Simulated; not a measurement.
## InTe monolayer: energy less the reference against strain, fitted and tested on a withheld row

System: InTe monolayer, 2 In and 2 Te in the cell. From the study “InTe monolayer under uniaxial strain along the armchair direction, normal to a, with the width clamped”.

Method: DFT PBE, scalar-relativistic, plane waves, PAW; PAW set soft_1. Settings shared by all rows: cutoff 420 eV, 9×9×1 k-mesh. The width is clamped, so the contraction across the strain that a free sheet shows is left out. Spin-orbit coupling is left out, which can matter for the heavy elements here. The starting cell was built on a prototype and not taken from a measurement. Only the zone centre was solved, so an instability at another wavevector cannot show here.

Energies are extrapolated to zero smearing, and E0 is that at rest; the cell is clamped and the atoms are relaxed.

Computed values, one withheld:

```tsv
strain (%)	energy less the reference (meV/atom)
-3	5.03
-2	2.20
-1	0.54
0	0.00
1	0.53
2	2.08
3	4.61
4	8.06
5	?
```

**Question.** Choose a law, fit it, and give the withheld energy less the reference (strain = 5 %).

**Law.** Counted from rest, the energy starts with the square of the strain, and a cubic term holds the first anharmonic part. In symbols, E = c2 x² + c3 x³, x in %, with energy less the reference in meV/atom.

**Fit.** Least squares on 7 rows gives c2 = 0.53527 and c3 = -0.0078445.

```tsv
strain (%)	computed	fit	computed − fit
-3	5.03	5.029	0.001
-2	2.20	2.204	-0.004
-1	0.54	0.543	-0.003
1	0.53	0.527	0.003
2	2.08	2.078	0.002
3	4.61	4.606	0.004
4	8.06	8.062	-0.002
```

The cubic term is negative, so stretching costs less than compression of the same size.

**Prediction.** At strain = 5 % the law predicts 12.401 meV/atom. The computed value is 12.40 meV/atom, within one unit of its last digit of the prediction. The row lies beyond the fitted rows, so this is an extrapolation. The miss is of the size of the rounding of the printed values.

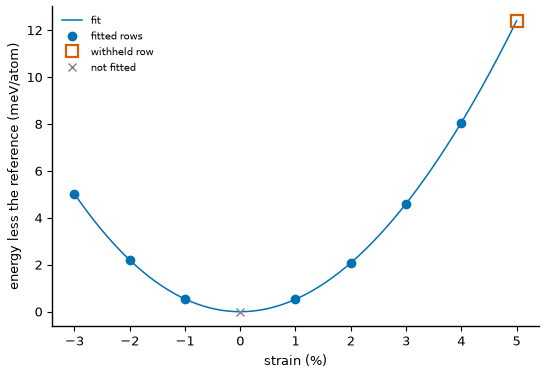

The rows, the fitted law and the withheld row.

Wall times in the study that this comes from, which may hold more runs than are used here (PBE, InTe, 4 atoms, k-mesh 9×9×1, cutoff 420 eV), all on 4 threads of Intel Xeon Platinum 8488C (Sapphire Rapids), shared host:

| run | runs | wall time |
| --- | --- | --- |
| cell relaxation | 2 | 13 to 34 s each |
| DFPT phonons | 9 | 94 s to 2.3 min each |
| relaxation of atoms | 8 | 33 to 43 s each |

[Logs are printed without paths, hosts, clocks, repeated set-up lines and the standing remarks that a program may print on its own settings, such as how far it seeks lower states.]

[Hosts, paths, dates, database ids (printed as entryN), source tags and the programs' standing remarks are cut or masked in the printed files.]
